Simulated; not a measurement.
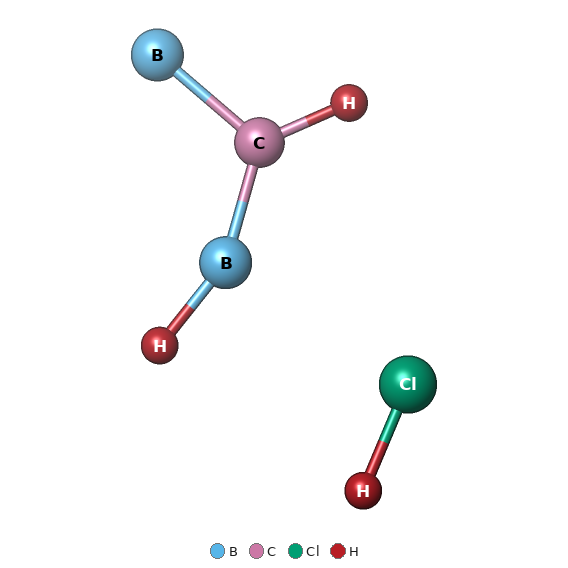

All atoms lie in one plane, which faces the viewer. Computed geometry: PBE0-D4/def2-TZVP optimisation. No frequency run is at hand to confirm it as a minimum.

**Which symmetry elements does this geometry have?**

It has 1 mirror plane, so the point group is Cs. The group has 2 operations. The geometry is achiral, and symmetry allows a dipole moment.

Timing: the PBE0-D4/def2-TZVP run behind this (7 atoms in its input) took 21 s (wall time) on 2 threads of Intel Xeon Platinum 8488C. The host was shared with other jobs. The program was a development build.
